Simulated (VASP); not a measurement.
# InSe monolayer under biaxial strain, part 5 of 7

How do the gap and the band positions of InSe monolayer follow biaxial strain?

VASP 6.6.1, plane waves and PAW; the level of theory is named at each step.

So far. Step 9 (Strained, atoms relaxed, biaxial strain -0.02): The run ended after 7 ionic steps, 0.015 eV below its first step, once the forces on the free atoms met EDIFFG = -0.015.

## (11) Strained, atoms relaxed, biaxial strain -0.01

This step: PBE with D3(BJ); plane waves and PAW (In, Se) (VASP 6.6.1).

INCAR

```
SYSTEM = InSe
PREC = Normal
ENCUT = 350
EDIFF = 1E-06
NELM = 120
ISMEAR = 0
SIGMA = 0.03
LREAL = .FALSE.
ALGO = Fast
GGA = PE
IVDW = 12
NBANDS = 15
LORBIT = 11
LWAVE = .FALSE.
LCHARG = .FALSE.
KPAR = 4
IBRION = 2
NSW = 30
ISIF = 2
EDIFFG = -0.015
POTIM = 0.4
MAXMIX = 40
IDIPOL = 3
LDIPOL = .TRUE.
DIPOL = 0.5 0.5 0.5
```

POSCAR

```
InSe
1.0
    3.9973432435      0.0000000000      0.0000000000
   -1.9986716218      3.4618007966      0.0000000000
    0.0000000000      0.0000000000     22.0000000000
In Se
2 2
Direct
    0.3333333333      0.6666666667      0.4366860628
    0.3333333333      0.6666666667      0.5633139372
    0.6666666667      0.3333333333      0.3773759262
    0.6666666667      0.3333333333      0.6226240738
```

KPOINTS

```
Automatic mesh
0
Gamma
9 9 1
0 0 0
```

The projector-augmented-wave data sets are In and Se (PBE family, release 64).

Run with:

```
> mpirun -np 4 vasp_std
```

Log:

```text
[... set-up lines as in an earlier step ...]
 entering main loop
       N       E                     dE             d eps       ncg     rms          rms(c)
DAV:   1     0.979940666955E+02    0.97994E+02   -0.43839E+03   360   0.607E+02
DAV:   2    -0.231417520578E+01   -0.10031E+03   -0.93459E+02   543   0.128E+02
DAV:   3    -0.143683896306E+02   -0.12054E+02   -0.11954E+02   465   0.523E+01
DAV:   4    -0.146771553433E+02   -0.30877E+00   -0.30821E+00   458   0.998E+00
[...]
RMM:  19    -0.141705478820E+02   -0.18983E-05   -0.10428E-07   178   0.161E-03    0.209E-03
RMM:  20    -0.141705527395E+02   -0.48574E-05   -0.30460E-07   216   0.192E-03    0.615E-04
RMM:  21    -0.141705529400E+02   -0.20052E-06   -0.12561E-08   136   0.862E-04
   1 F= -.15071848E+02 E0= -.15071848E+02  d E =-.150718E+02
[...]
2 F= -.15074462E+02 E0= -.15074462E+02  d E =-.261329E-02
[...]
3 F= -.15074626E+02 E0= -.15074626E+02  d E =-.277763E-02
[...]
4 F= -.15074869E+02 E0= -.15074869E+02  d E =-.242756E-03
[...]
5 F= -.15075348E+02 E0= -.15075348E+02  d E =-.722474E-03
[...]
reached required accuracy - stopping structural energy minimisation
```

It took 44 s on 4 MPI ranks of AMD EPYC 7571, shared host; peak memory 0.77 GiB.

Parts of OUTCAR (step 11):

```text
 Edisp (eV)   -0.90061

 Edisp (eV)   -0.89927

  Total       0.61139     0.61139     0.11050    -0.00000     0.00000     0.00000
  in kB       3.21759     3.21759     0.58154    -0.00000     0.00000     0.00000
  external pressure =        2.34 kB  Pullay stress =        0.00 kB

 POSITION                                       TOTAL-FORCE (eV/Angst)
 -----------------------------------------------------------------------------------
     -0.00000      2.30787      9.61080         0.000000     -0.000000     -0.014969
     -0.00000      2.30787     12.38920         0.000000     -0.000000      0.014969
      1.99867      1.15393      8.28566        -0.000000      0.000000     -0.014883
      1.99867      1.15393     13.71434        -0.000000      0.000000      0.014883
 -----------------------------------------------------------------------------------
    total drift:                                0.000002     -0.000001      0.000000

  FREE ENERGIE OF THE ION-ELECTRON SYSTEM (eV)
  ---------------------------------------------------
  free  energy   TOTEN  =       -15.0753483714 eV

  energy  without entropy=      -15.0753483714  energy(sigma->0) =      -15.07534837

[... 2 parts as in an earlier step ...]

[... 2 further parts left out ...]
[key lines of the parts left out:]
E-fermi :  -2.7464
```

Relaxation path:

| step | energy less that of the first step (eV) | largest force (eV/Å) |
| --- | --- | --- |
| 1 | 0.0000 | 0.1672 |
| 2 | -0.0026 | 0.0706 |
| 3 | -0.0028 | 0.0414 |
| 4 | -0.0030 | 0.0348 |
| 5 | -0.0035 | 0.0150 |

The atoms that moved most (Å):

| atom | dx | dy | dz | length |
| --- | --- | --- | --- | --- |
| Se4 | 0.000 | 0.000 | 0.017 | 0.017 |
| Se3 | 0.000 | 0.000 | -0.017 | 0.017 |

The relaxed structure:

```cif
data_structure
_symmetry_space_group_name_H-M 'P 1'
_symmetry_Int_Tables_number 1
_cell_length_a 3.9973
_cell_length_b 3.9973
_cell_length_c 22.0000
_cell_angle_alpha 90.000
_cell_angle_beta 90.000
_cell_angle_gamma 120.000
_cell_volume 304.44
loop_
_atom_site_label
_atom_site_type_symbol
_atom_site_fract_x
_atom_site_fract_y
_atom_site_fract_z
_atom_site_occupancy
In1 In 0.33333 0.66667 0.43685 1
In2 In 0.33333 0.66667 0.56315 1
Se3 Se 0.66667 0.33333 0.37662 1
Se4 Se 0.66667 0.33333 0.62338 1
```

The run ended after 5 ionic steps, 0.004 eV below its first step, once the forces on the free atoms met EDIFFG = -0.015.

## (12) Strained, levels with spin-orbit coupling, biaxial strain -0.01

This step: PBE with D3(BJ), spin-orbit coupling; plane waves and PAW (In, Se) (VASP 6.6.1).

INCAR

```
SYSTEM = InSe
PREC = Normal
ENCUT = 350
EDIFF = 1E-06
NELM = 120
ISMEAR = 0
SIGMA = 0.03
LREAL = .FALSE.
ALGO = Fast
GGA = PE
IVDW = 12
LNONCOLLINEAR = .TRUE.
MAGMOM = 0 0 0 0 0 0 0 0 0 0 0 0
NBANDS = 30
GGA_COMPAT = .FALSE.
LASPH = .TRUE.
LSORBIT = .TRUE.
LWAVE = .FALSE.
LCHARG = .FALSE.
KPAR = 4
IDIPOL = 3
LDIPOL = .TRUE.
DIPOL = 0.5 0.5 0.5
LVHAR = .TRUE.
LVACPOTAV = .TRUE.
```

POSCAR

```
InSe
1.0
    3.9973432435      0.0000000000      0.0000000000
   -1.9986716218      3.4618007966      0.0000000000
    0.0000000000      0.0000000000     22.0000000000
In Se
2 2
Direct
    0.3333333333      0.6666666667      0.4368545732
    0.3333333333      0.6666666667      0.5631454268
    0.6666666667      0.3333333333      0.3766208944
    0.6666666667      0.3333333333      0.6233791056
```

KPOINTS is that of step 11.

KPOINTS_OPT

```
Line mode
14
Line-mode
Reciprocal
  0.00000000   0.00000000   0.00000000 GAMMA
  0.50000000   0.00000000   0.00000000 M

  0.50000000   0.00000000   0.00000000 M
  0.33333333   0.33333333   0.00000000 K

  0.33333333   0.33333333   0.00000000 K
  0.00000000   0.00000000   0.00000000 GAMMA
```

Run with:

```
> mpirun -np 4 vasp_ncl
```

Log:

```text
[... set-up lines as in an earlier step ...]
 entering main loop
       N       E                     dE             d eps       ncg     rms          rms(c)
DAV:   1     0.105704095878E+03    0.10570E+03   -0.43135E+03  1140   0.612E+02
DAV:   2     0.164942691881E+01   -0.10405E+03   -0.10031E+03  1664   0.134E+02
DAV:   3    -0.142223482679E+02   -0.15872E+02   -0.15689E+02  1478   0.572E+01
DAV:   4    -0.147488436306E+02   -0.52650E+00   -0.52519E+00  1396   0.128E+01
[...]
RMM:  21    -0.142512530389E+02   -0.35589E-05   -0.13009E-07   818   0.125E-03    0.453E-04
RMM:  22    -0.142512550893E+02   -0.20505E-05   -0.11510E-07   857   0.120E-03    0.208E-04
RMM:  23    -0.142512553247E+02   -0.23534E-06   -0.11952E-08   509   0.786E-04
 [... a notice as in an earlier step ...]

   1 F= -.15150521E+02 E0= -.15150521E+02  d E =-.375046E-19  mag=    -0.0000    -0.0000    -0.0000
 Start KPOINTS_OPT (optional k-point list driver)
k-point batch [1-19\42]
       N       E                     dE             ncg
DAV:   1    -0.324427876374E+03   -0.52198E+04     1156
DAV:   2    -0.217620155692E+04   -0.18518E+04     1678
DAV:   3    -0.246249993003E+04   -0.28630E+03     1416
DAV:   4    -0.247227706575E+04   -0.97771E+01     1390
[...]
DAV:   8    -0.247254793466E+04   -0.18933E-04     1426
DAV:   9    -0.247254793577E+04   -0.11100E-05     1202
DAV:  10    -0.247254793584E+04   -0.67449E-07      914
[...]
k-point batch [39-42\42]
       N       E                     dE             ncg
DAV:   1     0.554444129591E+04   -0.11534E+03      240
DAV:   2     0.517994746998E+04   -0.36449E+03      366
DAV:   3     0.511297527285E+04   -0.66972E+02      292
DAV:   4     0.511079127130E+04   -0.21840E+01      336
DAV:   5     0.511073351441E+04   -0.57757E-01      332
DAV:   6     0.511073141435E+04   -0.21001E-02      340
DAV:   7     0.511073134515E+04   -0.69204E-04      348
DAV:   8     0.511073134301E+04   -0.21409E-05      300
DAV:   9     0.511073134286E+04   -0.14944E-06      268
```

It took 3.5 min on 4 MPI ranks; peak memory 2 GiB; 12 min of CPU time.

From OUTCAR (step 12):

```text
 Edisp (eV)   -0.89927

  Total       0.60707     0.60707     0.09338    -0.00000     0.00000    -0.00000
  in kB       3.19487     3.19487     0.49144    -0.00000     0.00000    -0.00000
  external pressure =        2.29 kB  Pullay stress =        0.00 kB

 POSITION                                       TOTAL-FORCE (eV/Angst)
 -----------------------------------------------------------------------------------
     -0.00000      2.30787      9.61080         0.000000     -0.000000     -0.007375
     -0.00000      2.30787     12.38920         0.000000     -0.000000      0.007375
      1.99867      1.15393      8.28566        -0.000000     -0.000000     -0.016872
      1.99867      1.15393     13.71434        -0.000000      0.000000      0.016872
 -----------------------------------------------------------------------------------
    total drift:                                0.000002     -0.000001      0.000000

  FREE ENERGIE OF THE ION-ELECTRON SYSTEM (eV)
  ---------------------------------------------------
  free  energy   TOTEN  =       -15.1505208922 eV

  energy  without entropy=      -15.1505208922  energy(sigma->0) =      -15.15052089

[... 2 parts as in an earlier step ...]

[... 1 further part left out ...]
[key lines of the parts left out:]
E-fermi :  -2.7143
```

## (13) Strained, atoms relaxed, biaxial strain 0

This step: PBE with D3(BJ); plane waves and PAW (In, Se) (VASP 6.6.1).

INCAR

```
SYSTEM = InSe
PREC = Normal
ENCUT = 350
EDIFF = 1E-06
NELM = 120
ISMEAR = 0
SIGMA = 0.03
LREAL = .FALSE.
ALGO = Fast
GGA = PE
IVDW = 12
NBANDS = 15
LORBIT = 11
LWAVE = .FALSE.
LCHARG = .FALSE.
KPAR = 4
IBRION = 2
NSW = 30
ISIF = 2
EDIFFG = -0.015
POTIM = 0.4
MAXMIX = 40
IDIPOL = 3
LDIPOL = .TRUE.
DIPOL = 0.5 0.5 0.5
```

POSCAR

```
InSe
1.0
    4.0377204480      0.0000000000      0.0000000000
   -2.0188602240      3.4967684814      0.0000000000
    0.0000000000      0.0000000000     22.0000000000
In Se
2 2
Direct
    0.3333333333      0.6666666667      0.4366860628
    0.3333333333      0.6666666667      0.5633139372
    0.6666666667      0.3333333333      0.3773759262
    0.6666666667      0.3333333333      0.6226240738
```

KPOINTS is that of step 12.

Run with:

```
> mpirun -np 4 vasp_std
```

Log:

```text
[... set-up lines as in an earlier step ...]
 entering main loop
       N       E                     dE             d eps       ncg     rms          rms(c)
[... 5 cycles as in an earlier step ...]
RMM:   6    -0.142617747585E+02    0.45079E+00   -0.54586E-01   360   0.293E+00    0.385E+00
RMM:   7    -0.142127137227E+02    0.49061E-01   -0.34408E-01   360   0.244E+00    0.970E-01
RMM:   8    -0.141990821603E+02    0.13632E-01   -0.39937E-02   360   0.102E+00    0.188E-01
RMM:   9    -0.141990746501E+02    0.75102E-05   -0.44967E-03   374   0.411E-01    0.154E-01
[...]
RMM:  19    -0.141994118133E+02   -0.32347E-05   -0.17703E-07   201   0.184E-03    0.304E-03
RMM:  20    -0.141994160439E+02   -0.42306E-05   -0.24541E-07   183   0.179E-03    0.100E-03
RMM:  21    -0.141994164884E+02   -0.44454E-06   -0.51697E-08   171   0.136E-03
   1 F= -.15081198E+02 E0= -.15081198E+02  d E =-.150812E+02
[...]
reached required accuracy - stopping structural energy minimisation
```

Elapsed: 17 s, on 4 MPI ranks; peak memory 0.73 GiB; 58 s of CPU time.

Parts of OUTCAR (step 13):

```text
 Edisp (eV)   -0.88178

  Total      -0.02586    -0.02586    -0.00613     0.00000    -0.00000     0.00000
  in kB      -0.13337    -0.13337    -0.03160     0.00000    -0.00000     0.00000
  external pressure =       -0.10 kB  Pullay stress =        0.00 kB

 POSITION                                       TOTAL-FORCE (eV/Angst)
 -----------------------------------------------------------------------------------
     -0.00000      2.33118      9.60709        -0.000000      0.000000     -0.004963
     -0.00000      2.33118     12.39291        -0.000000      0.000000      0.004963
      2.01886      1.16559      8.30227         0.000000     -0.000000      0.000651
      2.01886      1.16559     13.69773         0.000000      0.000000     -0.000651
 -----------------------------------------------------------------------------------
    total drift:                                0.000003     -0.000002      0.000000

  FREE ENERGIE OF THE ION-ELECTRON SYSTEM (eV)
  ---------------------------------------------------
  free  energy   TOTEN  =       -15.0811975525 eV

  energy  without entropy=      -15.0811975525  energy(sigma->0) =      -15.08119755

[... 3 parts as in an earlier step ...]

[... 1 further part left out ...]
[key lines of the parts left out:]
E-fermi :  -2.7548
```

The start already met the threshold, so nothing moved, which says little where the restoring forces are soft.

## (14) Strained, levels with spin-orbit coupling, biaxial strain 0

This step: PBE with D3(BJ), spin-orbit coupling; plane waves and PAW (In, Se) (VASP 6.6.1).

INCAR

```
SYSTEM = InSe
PREC = Normal
ENCUT = 350
EDIFF = 1E-06
NELM = 120
ISMEAR = 0
SIGMA = 0.03
LREAL = .FALSE.
ALGO = Fast
GGA = PE
IVDW = 12
LNONCOLLINEAR = .TRUE.
MAGMOM = 0 0 0 0 0 0 0 0 0 0 0 0
NBANDS = 30
GGA_COMPAT = .FALSE.
LASPH = .TRUE.
LSORBIT = .TRUE.
LWAVE = .FALSE.
LCHARG = .FALSE.
KPAR = 4
IDIPOL = 3
LDIPOL = .TRUE.
DIPOL = 0.5 0.5 0.5
LVHAR = .TRUE.
LVACPOTAV = .TRUE.
```

POSCAR is that of step 13.

KPOINTS is that of step 13.

KPOINTS_OPT is that of step 12.

Run with:

```
> mpirun -np 4 vasp_ncl
```

Log:

```text
[... set-up lines as in an earlier step ...]
 entering main loop
       N       E                     dE             d eps       ncg     rms          rms(c)
DAV:   1     0.104796342343E+03    0.10480E+03   -0.43222E+03  1140   0.612E+02
DAV:   2     0.194480192562E+01   -0.10285E+03   -0.98229E+02  1630   0.134E+02
DAV:   3    -0.142052850803E+02   -0.16150E+02   -0.15963E+02  1448   0.572E+01
DAV:   4    -0.147704577423E+02   -0.56517E+00   -0.56355E+00  1418   0.131E+01
[...]
RMM:  21    -0.142744562646E+02   -0.37155E-05   -0.16925E-07   877   0.139E-03    0.746E-04
RMM:  22    -0.142744580786E+02   -0.18139E-05   -0.76587E-08   772   0.103E-03    0.290E-04
RMM:  23    -0.142744584255E+02   -0.34696E-06   -0.20532E-08   542   0.873E-04
 [... a notice as in an earlier step ...]

   1 F= -.15156239E+02 E0= -.15156239E+02  d E =-.476197E-13  mag=    -0.0000     0.0000     0.0000
 Start KPOINTS_OPT (optional k-point list driver)
k-point batch [1-19\42]
       N       E                     dE             ncg
DAV:   1    -0.336299354056E+03   -0.52102E+04     1156
DAV:   2    -0.218937514675E+04   -0.18531E+04     1720
DAV:   3    -0.247844971413E+04   -0.28907E+03     1382
DAV:   4    -0.248855707994E+04   -0.10107E+02     1472
[...]
DAV:   8    -0.248882725252E+04   -0.19930E-04     1460
DAV:   9    -0.248882725368E+04   -0.11596E-05     1162
DAV:  10    -0.248882725376E+04   -0.81774E-07      922
[...]
k-point batch [39-42\42]
       N       E                     dE             ncg
DAV:   1     0.553493357988E+04   -0.12179E+03      248
DAV:   2     0.517477119078E+04   -0.36016E+03      366
DAV:   3     0.511143394186E+04   -0.63337E+02      304
DAV:   4     0.510954895250E+04   -0.18850E+01      320
DAV:   5     0.510948886535E+04   -0.60087E-01      292
DAV:   6     0.510948592018E+04   -0.29452E-02      376
DAV:   7     0.510948585633E+04   -0.63848E-04      306
DAV:   8     0.510948585416E+04   -0.21738E-05      312
DAV:   9     0.510948585400E+04   -0.15943E-06      234
```

The job ended after 3.4 min (4 MPI ranks; peak memory 2 GiB).

From OUTCAR (step 14):

```text
 Edisp (eV)   -0.88178

  Total      -0.02738    -0.02738    -0.02312     0.00000     0.00000     0.00000
  in kB      -0.14120    -0.14120    -0.11924     0.00000     0.00000     0.00000
  external pressure =       -0.13 kB  Pullay stress =        0.00 kB

 POSITION                                       TOTAL-FORCE (eV/Angst)
 -----------------------------------------------------------------------------------
     -0.00000      2.33118      9.60709        -0.000000      0.000000      0.002414
     -0.00000      2.33118     12.39291        -0.000000     -0.000000     -0.002414
      2.01886      1.16559      8.30227        -0.000000     -0.000000      0.000045
      2.01886      1.16559     13.69773         0.000000     -0.000000     -0.000045
 -----------------------------------------------------------------------------------
    total drift:                                0.000002     -0.000001      0.000000

  FREE ENERGIE OF THE ION-ELECTRON SYSTEM (eV)
  ---------------------------------------------------
  free  energy   TOTEN  =       -15.1562394896 eV

  energy  without entropy=      -15.1562394896  energy(sigma->0) =      -15.15623949

[... 2 parts as in an earlier step ...]

[... 1 further part left out ...]
[key lines of the parts left out:]
E-fermi :  -2.7562
```

On-site spin-orbit energy by atom:

| atom | on-site spin-orbit energy (eV) |
| --- | --- |
| In1 | -0.0324 |
| In2 | -0.0324 |
| Se3 | -0.0417 |
| Se4 | -0.0417 |

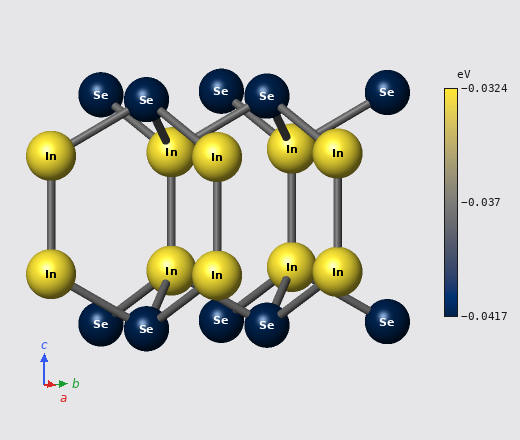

Atoms coloured by on-site spin-orbit energy. 1×2×1 cells are drawn. Some periodic images of atoms are drawn too.

## (15) Strained, atoms relaxed, biaxial strain 0.01

This step: PBE with D3(BJ); plane waves and PAW (In, Se) (VASP 6.6.1).

INCAR

```
SYSTEM = InSe
PREC = Normal
ENCUT = 350
EDIFF = 1E-06
NELM = 120
ISMEAR = 0
SIGMA = 0.03
LREAL = .FALSE.
ALGO = Fast
GGA = PE
IVDW = 12
NBANDS = 15
LORBIT = 11
LWAVE = .FALSE.
LCHARG = .FALSE.
KPAR = 4
IBRION = 2
NSW = 30
ISIF = 2
EDIFFG = -0.015
POTIM = 0.4
MAXMIX = 40
IDIPOL = 3
LDIPOL = .TRUE.
DIPOL = 0.5 0.5 0.5
```

Edit POSCAR of step 14 so:

```diff
@@ -2,4 +2,4 @@
 1.0
-    4.0377204480      0.0000000000      0.0000000000
-   -2.0188602240      3.4967684814      0.0000000000
+    4.0780976525      0.0000000000      0.0000000000
+   -2.0390488262      3.5317361662      0.0000000000
     0.0000000000      0.0000000000     22.0000000000
```

KPOINTS is that of step 14.

Run with:

```
> mpirun -np 4 vasp_std
```

Log:

```text
[... set-up lines as in an earlier step ...]
 entering main loop
       N       E                     dE             d eps       ncg     rms          rms(c)
DAV:   1     0.100777212119E+03    0.10078E+03   -0.44013E+03   360   0.610E+02
DAV:   2    -0.638004170818E+00   -0.10142E+03   -0.96134E+02   514   0.128E+02
DAV:   3    -0.143402534265E+02   -0.13702E+02   -0.13550E+02   500   0.544E+01
DAV:   4    -0.147163945326E+02   -0.37614E+00   -0.37565E+00   451   0.111E+01
[...]
RMM:  19    -0.142089698209E+02   -0.50666E-05   -0.30508E-07   216   0.203E-03    0.333E-03
RMM:  20    -0.142089729343E+02   -0.31133E-05   -0.13689E-07   165   0.149E-03    0.112E-03
RMM:  21    -0.142089734889E+02   -0.55466E-06   -0.74931E-08   174   0.145E-03
   1 F= -.15071714E+02 E0= -.15071714E+02  d E =-.150717E+02
[... from here on, the cycles between the ionic steps are left out ...]
   2 F= -.15074186E+02 E0= -.15074186E+02  d E =-.247224E-02
   3 F= -.15074434E+02 E0= -.15074434E+02  d E =-.272026E-02
   4 F= -.15074633E+02 E0= -.15074633E+02  d E =-.198556E-03
   5 F= -.15075062E+02 E0= -.15075062E+02  d E =-.628030E-03
   6 F= -.15075079E+02 E0= -.15075079E+02  d E =-.645150E-03
   7 F= -.15075212E+02 E0= -.15075212E+02  d E =-.778164E-03
[...]
reached required accuracy - stopping structural energy minimisation
```

Elapsed: 62 s, on 4 MPI ranks; peak memory 0.85 GiB; 3.7 min of CPU time.

Parts of OUTCAR (step 15):

```text
 Edisp (eV)   -0.86680

 Edisp (eV)   -0.86565

  Total      -0.59831    -0.59831    -0.01245    -0.00000     0.00000     0.00000
  in kB      -3.02527    -3.02527    -0.06296    -0.00000     0.00000     0.00000
  external pressure =       -2.04 kB  Pullay stress =        0.00 kB

 POSITION                                       TOTAL-FORCE (eV/Angst)
 -----------------------------------------------------------------------------------
     -0.00000      2.35449      9.60580        -0.000000      0.000000     -0.003534
     -0.00000      2.35449     12.39420        -0.000000      0.000000      0.003534
      2.03905      1.17725      8.32359         0.000000      0.000000      0.003047
      2.03905      1.17725     13.67641         0.000000      0.000000     -0.003047
 -----------------------------------------------------------------------------------
    total drift:                                0.000001     -0.000001     -0.000000

  FREE ENERGIE OF THE ION-ELECTRON SYSTEM (eV)
  ---------------------------------------------------
  free  energy   TOTEN  =       -15.0752122440 eV

  energy  without entropy=      -15.0752122440  energy(sigma->0) =      -15.07521224

[... 2 parts as in an earlier step ...]

[... 2 further parts left out ...]
[key lines of the parts left out:]
E-fermi :  -2.7805
```

The run ended after 7 ionic steps, 0.003 eV below its first step, once the forces on the free atoms met EDIFFG = -0.015.

(Continued in part 6 of 7.)

[Lines on the potential files, build, host, timing and source positions are cut from VASP's logs without a mark.]

[Logs are printed without paths, hosts, clocks, repeated set-up lines and the standing remarks that a program may print on its own settings, such as how far it seeks lower states.]

[Hosts, paths, dates, database ids (printed as entryN), source tags and the programs' standing remarks are cut or masked in the printed files.]

[Runs that stopped without an error message from VASP are left out.]

[In band tables of VASP the shares of atoms and orbitals are scaled to a sum of 1 inside the atoms' spheres.]
